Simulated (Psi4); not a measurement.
# GeH2 (SMILES [H][Ge][H]): a chain of runs

Wanted: a structure relaxation (wB97X-D/6-311G**), then the harmonic vibrations, then a single-point energy (MP2/cc-pVTZ) of GeH2. 

The results are computed with Psi4 1.11.

### 1 Starting point

GeH2: 3 atoms, total charge 0, spin state singlet. As SMILES, `[H][Ge][H]`. Geometry: a GFN2-xTB relaxation, a rough one for these elements and not checked as a minimum. The run starts from this shape.

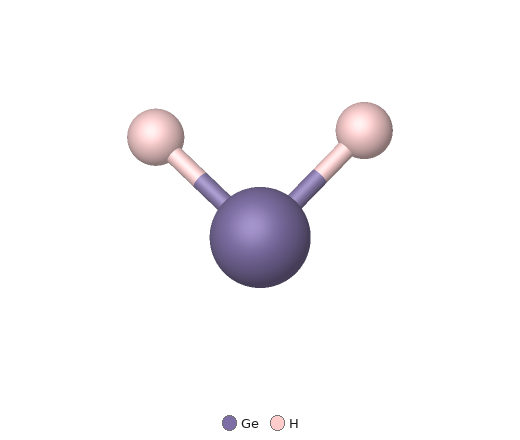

Viewed from a chosen angle; germanium purple, hydrogen pink.

### 2 A geometry optimisation at wB97X-D/6-311G(d,p) (density fitting) (run 1)

Contents of geh2.in:

```
memory 1600 mb

molecule mol {
  Ge     0.004590    -0.009050    -0.781020
  H      1.098840    -0.017820     0.398440
  H     -1.103430     0.026870     0.382580
  units angstrom
}

set globals {
  geom_maxiter 60
}

energy_value, wavefunction = optimize("wb97x-d/6-311G**", return_wfn=True)
```

Command:

```console
$ psi4 -n 1 geh2.in geh2.out
```

geh2.out:

```text
Psi4 1.11 release

gradient() will perform analytic gradient computation.

   => Loading Basis Set <=

    Name: 6-311G**
    Role: ORBITAL
    Keyword: BASIS

   => WB97X-D: Empirical Dispersion <=

    Chai and Head-Gordon Dispersion Correction

        s6 =       1.000000

         ---------------------------------------------------------
                                   SCF
                              RKS Reference
                        1 Threads,   1525 MiB Core
         ---------------------------------------------------------

  ==> Geometry <==

    Molecular point group: cs
    Full point group: Cs

    Geometry (in Angstrom), charge = 0, multiplicity = 1:

[... 146 lines left out ...]
   @DF-RKS iter   3: -2078.12105851766501   -3.51979e+00   1.46463e-02 DIIS/ADIIS
[... 35 lines left out ...]
    Final Occupation by Irrep:
[... 31 lines left out ...]
 Dipole Y            :         -2.5538040            2.4299087           -0.1238952
[... 241 lines left out ...]
   @DF-RKS iter   1: -2078.17057968514155    9.25116e-03   1.12684e-04 DIIS/ADIIS
[... 20 lines left out ...]
  @DF-RKS Final Energy: -2078.17060414301341
[... 26 lines left out ...]
 Dipole Z            :          0.0000000            0.0000000            0.0000000
[... 183 lines left out ...]
   @DF-RKS iter   2: -2078.17060732343589   -1.00183e-07   2.22583e-06 DIIS
[... 43 lines left out ...]
    One-Electron Energy =               -2938.5207496490393169
[... 102 lines left out ...]
	                                 ==> Convergence Check <==
[... 1 line left out ...]
	Measures of convergence in internal coordinates in au.

	Criteria marked as inactive (o), active & met (*), and active & unmet ( ).

	----------------------------------------------------------------------------------------------
	   Step    Total Energy     Delta E     Max Force     RMS Force      Max Disp      RMS Disp
	----------------------------------------------------------------------------------------------
	  Convergence Criteria     1.00e-06 *    3.00e-04 *             o    1.20e-03 *             o
	----------------------------------------------------------------------------------------------
	     3   -2078.17060733   -3.19e-06      1.85e-05 *    1.50e-05 o    1.44e-04 *    1.16e-04 o  ~
	----------------------------------------------------------------------------------------------

Next Geometry in Ang
	Fragment 1 (Ang)

	   Ge  -0.0002064370  -0.0296238574   0.0000000000
	    H  -1.1262754064   1.0934459988   0.0000000000
	    H   1.1412916515   1.0777602956   0.0000000000

    Final optimized geometry and variables:
    Molecular point group: cs
    Full point group: Cs

    Geometry (in Angstrom), charge = 0, multiplicity = 1:

    GE          -0.000204704554    -0.029601442093     0.000000000000
    H           -1.126205448064     1.093435077025     0.000000000000
    H            1.141219960770     1.077748802080     0.000000000000

    Psi4 run time: 0:00:05.94

[set-up sections that repeat, and orbital energies of the middle runs, are left out above]
```

The script printed:

```text
Optimizer: Optimization complete!
```

It took 7.5 s on 1 thread of Intel Xeon 6975P-C (Granite Rapids), shared host; peak memory 0.34 GiB.

Steps, from the record of the run:

| step | energy from the first frame kept (eV) | largest force (eV/Å) |
| --- | --- | --- |
| 0 | 0.0000 | 0.5781 |
| 1 | -0.0165 | 0.0346 |
| 2 | -0.0165 | 0.0047 |

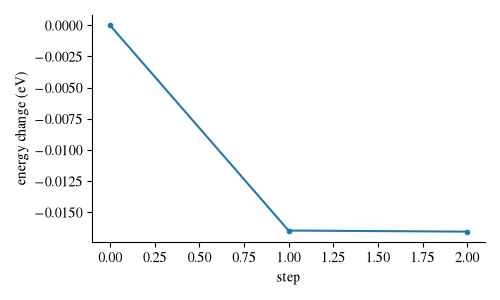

Energy along the run.

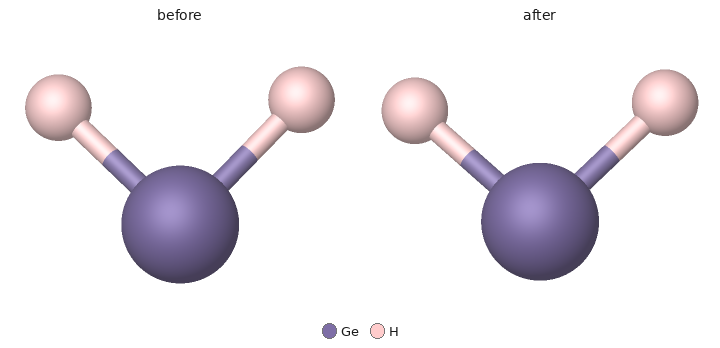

Before and after, at one scale.

After the run. Bond lengths: Ge1–H2 1.590 Å, Ge1–H3 1.590 Å. Angles: H2–Ge1–H3 90.9°.

### 3 Vibrational wavenumbers at wB97X-D/6-311G(d,p) (density fitting) (run 2)

Contents of job.in:

```
memory 1600 mb

molecule geom {
  Ge
  H 1 1.590311
  H 1 1.590307 2 90.94359
}

set {
  reference rks
  t 400.0
  rotational_symmetry_number 2
}

e, wfn = frequencies("wb97x-d/6-311G**", return_wfn=True)
```

Command:

```console
$ psi4 -n 1 job.in job.out
```

job.out:

```text
Psi4 1.11 release

         ----------------------------------------------------------
                                   FINDIF
         ----------------------------------------------------------

  Using finite-differences of gradients to determine vibrational frequencies and
  normal modes. Resulting frequencies are only valid at stationary points.
    Generating geometries for use with 3-point formula.
    Displacement size will be 5.00e-03.
    Number of atoms is 3.
    Number of irreps is 2.
    Number of SALCs is 6.
    Translations projected? 1. Rotations projected? 0.
    Index of SALCs per irrep:
      1 :  0  1  2  3
      2 :  4  5
    Number of SALCs per irrep:
      Irrep 1: 4
      Irrep 2: 2
    Number of geometries (including reference) is 11.
    Number of displacements per irrep:
      Irrep 1: 8
      Irrep 2: 2
 11 displacements needed ...

  //>>>>>>>>>>>>>>>>>>>>>>>>>>>>>>>>>>>//
  //    FiniteDifference Computations  //
  //<<<<<<<<<<<<<<<<<<<<<<<<<<<<<<<<<<<//

[... 424 lines left out ...]
                           Total Energy        Delta E     RMS |[F,P]|
[... 194 lines left out ...]
   @DF-RKS iter   6: -2078.17060600090417   -7.35905e-06   1.32129e-05 DIIS
[... 199 lines left out ...]
    Final Occupation by Irrep:
[... 185 lines left out ...]
    Total Energy =                      -2078.1706065434109405
[... 338 lines left out ...]
   @DF-RKS iter SAD: -2074.46538392817092   -2.07447e+03   0.00000e+00
[... 177 lines left out ...]
   @DF-RKS iter   8: -2078.17060678522421   -2.82676e-08   7.62998e-07 DIIS
[... 207 lines left out ...]
    Nuclear Repulsion Energy =             21.5424175811883458
[... 219 lines left out ...]
 Dipole X            :          1.6896394           -1.6489219            0.0407175
[... 318 lines left out ...]
    Translational S                         40.357 [cal/(mol K)]      168.855 [J/(mol K)]       0.06431362 [mEh/K] (mol. weight = 75.9368 [u], P = 101325.00 [Pa])
[... 49 lines left out ...]
  Gibbs free energy, G = H - T * S
    Electronic contrib to G beyond E_e       0.000 [kcal/mol]        0.000 [kJ/mol]       0.00000000 [Eh]
    Translational contrib to G             -14.156 [kcal/mol]      -59.228 [kJ/mol]      -0.02255864 [Eh]
    Rotational contrib to G                 -4.621 [kcal/mol]      -19.334 [kJ/mol]      -0.00736399 [Eh]
    Vibrational contrib to G                 6.869 [kcal/mol]       28.741 [kJ/mol]       0.01094678 [Eh]
  Correction G                             -11.908 [kcal/mol]      -49.821 [kJ/mol]      -0.01897585 [Eh]
  Total G, Gibbs energy at  400.00 [K]                                                -2078.18958318 [Eh]
  *** Absolute Gibbs energy, not a free energy of formation ***

    Psi4 run time: 0:00:20.47

[set-up sections that repeat, and orbital energies of the middle runs, are left out above]
```

Run time: 22 s. Hardware: 1 thread of Intel Xeon 6975P-C (Granite Rapids), shared host; peak memory 0.37 GiB.

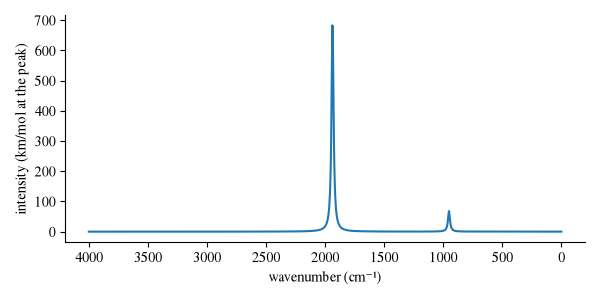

Harmonic infrared spectrum, unscaled, lines broadened by 10 cm⁻¹.

### 4 A single-point energy at MP2/cc-pVTZ (density fitting, density fitting for correlation) (run 3)

Contents of geh2.in:

```
memory 1.6 GB

molecule mol {
  0 1
  Ge     0.004605    -0.009033    -0.779523
  H      1.130634    -0.019099     0.343440
  H     -1.136324     0.026912     0.327755
}

set basis cc-pVTZ
set freeze_core true

energy('mp2')
print_variables()
```

Command:

```console
$ psi4 -n 1 geh2.in geh2.out
```

geh2.out:

```text
Psi4 1.11 release

    SCF Algorithm Type (re)set to DF.

   => Loading Basis Set <=

    Name: CC-PVTZ
    Role: ORBITAL
    Keyword: BASIS

         ---------------------------------------------------------
                                   SCF
                              RHF Reference
                        1 Threads,   1525 MiB Core
         ---------------------------------------------------------

  ==> Geometry <==

    Molecular point group: cs
    Full point group: Cs

    Geometry (in Angstrom), charge = 0, multiplicity = 1:

       Center              X                  Y                   Z               Mass
    ------------   -----------------  -----------------  -----------------  -----------------
         GE          -0.000204706938    -0.029601452905     0.000000000000    73.921177761000
         H           -1.126205092607     1.093435351496     0.000000000000     1.007825032230
         H            1.141219780138     1.077749320632     0.000000000000     1.007825032230

  Running in cs symmetry.

[... 85 lines left out ...]
   @DF-RHF iter SAD: -2072.11339372011162   -2.07211e+03   0.00000e+00
[... 4 lines left out ...]
   @DF-RHF iter   5: -2076.51574571121819   -1.31510e-04   4.01982e-05 DIIS
[... 4 lines left out ...]
   @DF-RHF iter  10: -2076.51575578744541    9.09495e-13   2.60225e-09 DIIS
[... 35 lines left out ...]
    One-Electron Energy =               -2939.3760507424958632
[... 18 lines left out ...]
 Dipole Z            :          0.0000000            0.0000000            0.0000000
[... 47 lines left out ...]
	 Correlation Energy        =      -0.1793419849541155 [Eh]
[... 9 lines left out ...]
	 SCS Total Energy          =   -2076.6960179468369461 [Eh]
[... 30 lines left out ...]
  "SCS-MP2 TOTAL ENERGY"                 =>   -2076.696017946837
[... 2 lines left out ...]
  Array Variable Map:
  ----------------------------------------------------------------------------
  "CURRENT DIPOLE"                       =>      -0.000019050238 ... 0.000000000000 1 by 3
  "SCF DIPOLE"                           =>      -0.000019050238 ... 0.000000000000 1 by 3
  "SCF TOTAL ENERGIES"                   =>   -2072.113393720112 ... -2076.515755787445 1 by 11

    Psi4 run time: 0:00:02.78
```

Run time: 3.6 s. Hardware: 1 thread of Intel Xeon 6975P-C (Granite Rapids), shared host; peak memory 0.59 GiB.

### 5 What came out

```
                                                                       quantity             value
                               run 1, wB97X-D/6-311G**: total energy at the end    -2078.17061 Eh
                                         run 1, wB97X-D/6-311G**: dipole moment            0.15 D
                                           run 1, wB97X-D/6-311G**: HOMO energy          -8.70 eV
                                           run 1, wB97X-D/6-311G**: LUMO energy          -1.32 eV
                                         run 1, wB97X-D/6-311G**: HOMO–LUMO gap           7.38 eV
                                     run 1, wB97X-D/6-311G**: dispersion energy      -0.49 kJ/mol
                            run 2, wB97X-D/6-311G**: lowest harmonic wavenumber          951 cm⁻¹
                           run 2, wB97X-D/6-311G**: highest harmonic wavenumber         1938 cm⁻¹
                                     run 2, wB97X-D/6-311G**: zero-point energy       28.9 kJ/mol
run 2, wB97X-D/6-311G**: ideal-gas entropy at 400 K (symmetry number 2 as used)  55.2 cal/(mol K)
                                               run 3, MP2/cc-pVTZ: total energy    -2076.69510 Eh
                        run 3, MP2/cc-pVTZ: HOMO energy (Hartree–Fock orbitals)          -9.19 eV
                        run 3, MP2/cc-pVTZ: LUMO energy (Hartree–Fock orbitals)           0.06 eV
                      run 3, MP2/cc-pVTZ: HOMO–LUMO gap (Hartree–Fock orbitals)           9.25 eV
                run 3, MP2/cc-pVTZ: correlation energy (9 core orbitals frozen)        -179.3 mEh
```

The optimisation (run 1, wB97X-D/6-311G**) took 3 steps and changed the energy by -0.017 eV. All 3 modes are real, so the shape is a minimum at this level.
